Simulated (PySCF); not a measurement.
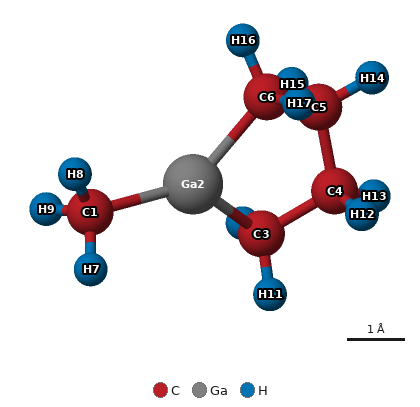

**Figure 1.** The input geometry of run A (ball-and-stick view, seen at a tilt; atoms are numbered from 1 in the order of the input). Sticks mark near contacts. Bond lengths as drawn: C–C 1.53 to 1.54 Å, C–Ga 2.06 to 2.07 Å and C–H 1.09 to 1.10 Å.

## C5H11Ga: a changed input and its effect

System: C5H11Ga, SMILES [CH3][Ga]1[CH2]CC[CH2]1.
Method of run A: TDDFT PBE/pcSseg-1, vertical, gas phase, core orbitals frozen in the response (PySCF 2.14.0).

The geometry comes from this level: GFN2-xTB. Text and figures count atoms from 1; the logs count them from 0 in places.

**The input, run A**
```
{"job": {"kind": "uv", "xc": "PBE", "basis": "pcSseg-1", "nstates": 6, "ntriplets": 0, "tda": false, "scf": {"conv": 1e-11}}, "charge": 0, "multiplicity": 1}
C      3.028011    -0.285666     0.240680
Ga     0.987283    -0.088723     0.083387
C     -0.561825    -1.449921    -0.022834
C     -1.688424    -0.523570    -0.499119
C     -1.624439     0.836653     0.224378
C     -0.283750     1.534980    -0.037211
H      3.417407    -0.930993    -0.551149
H      3.518934     0.687903     0.163395
H      3.304845    -0.732266     1.199490
H     -0.817395    -1.875142     0.954859
H     -0.429046    -2.290385    -0.710282
H     -1.581681    -0.344760    -1.574672
H     -2.671478    -0.972789    -0.330478
H     -2.465906     1.455680    -0.100256
H     -1.735808     0.656127     1.299086
H     -0.115061     2.340549     0.683716
H     -0.288665     1.994352    -1.032900
```

The first line tells a small driver script what to run in PySCF; the rest is the geometry in Å.

Launched with:
```bash
OMP_NUM_THREADS=1 python <driver script> task.json out
```

Hardware: 1 CPU thread, shared host.

**Output (run A)**
```
final grid: 128424 points
cycle   1  E = -2120.9196655310  dE = -2.734e-01  |g| = 1.496e+00  |ddm| = 3.782e+00
cycle   2  E = -2120.3343353817  dE =  5.853e-01  |g| = 2.293e+00  |ddm| = 2.655e+00
cycle   3  E = -2121.1954766193  dE = -8.611e-01  |g| = 2.082e-01  |ddm| = 1.999e+00
cycle   4  E = -2121.2024750919  dE = -6.998e-03  |g| = 1.460e-01  |ddm| = 3.379e-01
cycle   5  E = -2121.2078360635  dE = -5.361e-03  |g| = 2.806e-02  |ddm| = 1.485e-01
cycle   6  E = -2121.2080607085  dE = -2.246e-04  |g| = 5.665e-03  |ddm| = 3.708e-02
cycle   7  E = -2121.2080673822  dE = -6.674e-06  |g| = 1.791e-03  |ddm| = 5.751e-03
cycle   8  E = -2121.2080681329  dE = -7.506e-07  |g| = 3.859e-04  |ddm| = 2.221e-03
cycle   9  E = -2121.2080681711  dE = -3.828e-08  |g| = 7.101e-05  |ddm| = 5.050e-04
cycle  10  E = -2121.2080681721  dE = -9.732e-10  |g| = 3.860e-05  |ddm| = 1.016e-04
cycle  11  E = -2121.2080681725  dE = -3.470e-10  |g| = 8.178e-06  |ddm| = 4.691e-05
cycle  12  E = -2121.2080681725  dE = -7.276e-12  |g| = 4.500e-06  |ddm| = 1.250e-05
cycle  13  E = -2121.2080681725  dE = -1.228e-11  |g| = 1.056e-06  |ddm| = 5.044e-06
cycle  14  E = -2121.2080681725  dE =  7.276e-12  |g| = 3.135e-07  |ddm| = 1.314e-06
converged SCF energy = -2121.2080681725

Static polarisability (au): isotropic 85.725, principal 65.364 81.889 109.921

Singlet excitations
state   eV       nm        f      main configurations
  1   3.9537    313.6   0.00023   H->L 1.00
  2   4.6350    267.5   0.00018   H-1->L 1.00
  3   5.6149    220.8   0.02377   H->L+1 0.94
  4   5.9003    210.1   0.00954   H-2->L 0.96
  5   6.1410    201.9   0.00177   H-3->L 0.99
  6   6.4287    192.9   0.12760   H-1->L+1 0.81, H->L+3 0.12
```

For run B the input was changed thus:
```diff
-"xc": "PBE"
-"basis": "pcSseg-1"
-"nstates": 6
-"ntriplets": 0
+"xc": "LC-wPBE"
+"basis": "aug-cc-pVDZ"
+"nstates": 12
+"ntriplets": 5
-"scf": {"conv": 1e-11}
```

What does this change do to the results?

The total energies belong to different models, so their difference says nothing on which is more stable or more accurate. The HOMO goes from −5.52 to −9.20 eV. The LUMO goes from −1.66 to 0.66 eV. The lowest excitation goes from 3.95 to 4.75 eV. The strongest computed line goes from 6.43 to 6.88 eV (the strongest in each run, whichever transition that is). The functional changes from PBE to LC-wPBE. The SCF takes 11 iterations against 14. The basis functions go from 181 to 250.

**Output (run B)**
```
coarse grid: 60512 points
cycle   1  E = -2121.5679500938  dE =  1.084e-01  |g| = 3.610e-01  |ddm| = 9.412e+00
cycle   2  E = -2121.5980784506  dE = -3.013e-02  |g| = 2.165e-01  |ddm| = 2.102e+00
cycle   3  E = -2121.6094180488  dE = -1.134e-02  |g| = 3.798e-02  |ddm| = 7.319e-01
cycle   4  E = -2121.6100653430  dE = -6.473e-04  |g| = 1.184e-02  |ddm| = 2.294e-01
cycle   5  E = -2121.6101066611  dE = -4.132e-05  |g| = 2.629e-03  |ddm| = 4.437e-02
cycle   6  E = -2121.6101107334  dE = -4.072e-06  |g| = 7.896e-04  |ddm| = 1.498e-02
final grid: 128424 points
cycle   7  E = -2121.6099696603  dE = -3.405e-07  |g| = 6.704e-04  |ddm| = 1.011e-02
cycle   8  E = -2121.6099697298  dE = -6.943e-08  |g| = 5.407e-04  |ddm| = 3.252e-03
cycle   9  E = -2121.6099698008  dE = -7.104e-08  |g| = 4.525e-05  |ddm| = 1.472e-03
cycle  10  E = -2121.6099698025  dE = -1.748e-09  |g| = 2.132e-05  |ddm| = 2.656e-04
cycle  11  E = -2121.6099698028  dE = -2.692e-10  |g| = 4.106e-06  |ddm| = 1.289e-04
converged SCF energy = -2121.6099698028

Static polarisability (au): isotropic 87.609, principal 68.840 84.719 109.267

Singlet excitations
state   eV       nm        f      main configurations
  1   4.7480    261.1   0.00012   H->L+4 0.58, H->L+1 0.32
  2   5.5043    225.2   0.00007   H-1->L+4 0.56, H-1->L+1 0.33
  3   6.3608    194.9   0.03423   H->L+3 0.41, H->L 0.26, H->L+5 0.11
  4   6.8798    180.2   0.13600   H->L+2 0.36, H-1->L 0.19, H-1->L+3 0.15
  5   7.1194    174.1   0.00094   H->L+3 0.36, H->L 0.27, H->L+11 0.10
  6   7.1281    173.9   0.01844   H->L+1 0.42, H->L+4 0.22
  7   7.2297    171.5   0.07692   H-1->L 0.30, H->L+2 0.26
  8   7.6142    162.8   0.00280   H->L+9 0.26, H-1->L+2 0.20, H->L+16 0.13
  9   7.7328    160.3   0.01845   H->L+8 0.20, H-1->L+3 0.10, H->L+9 0.10
 10   7.7375    160.2   0.02470   H->L+8 0.19, H->L+7 0.16, H-1->L+3 0.15
 11   7.9126    156.7   0.04168   H->L+5 0.28, H->L 0.24, H-1->L+2 0.12
 12   8.0323    154.4   0.00780   H-2->L+4 0.33, H-2->L+1 0.24

Triplet excitations (Tamm-Dancoff, eV): 4.3806 5.1346 5.8197 6.2317 6.9283
```

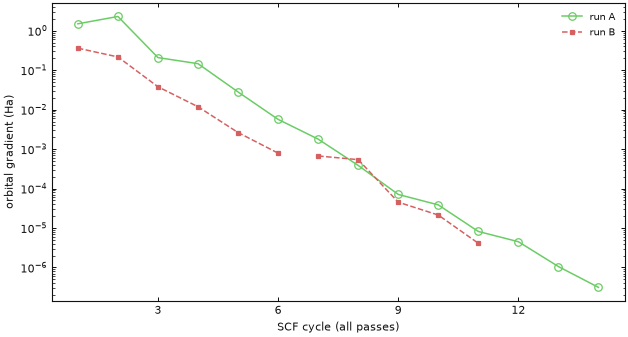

**Figure 2.** Convergence of the two runs: orbital gradient against the SCF cycle. A break in a curve parts two SCF passes (coarse and final grid). Run A takes 14 cycles in all, and run B takes 11.

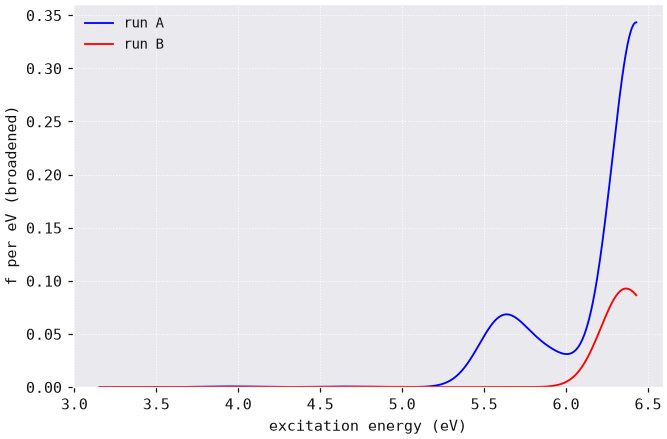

**Figure 3.** Absorption of the two runs from their computed states, each broadened by a Gaussian of 0.35 eV full width; the range ends where the shorter list of states ends.

**The two runs side by side**

| quantity | run A | run B |
| --- | --- | --- |
| outcome | converged | converged |
| total energy (hartree) | −2121.208068 | −2121.609970 |
| HOMO (eV) | −5.52 | −9.20 |
| LUMO (eV) | −1.66 | 0.66 |
| dipole moment (D) | 0.53 | 0.56 |
| lowest excitation (eV) | 3.95 | 4.75 |
| SCF iterations | 14 | 11 |
| strongest computed line (eV) | 6.43 | 6.88 |
| basis functions | 181 | 250 |
| wall time (shared host) | 32 s | 76 s |

For both runs: Spin–orbit coupling is left out, which matters for the heavy atoms.

Hardware used for the timed runs behind this: one thread of Arm Neoverse V2. The machines were shared with other jobs.
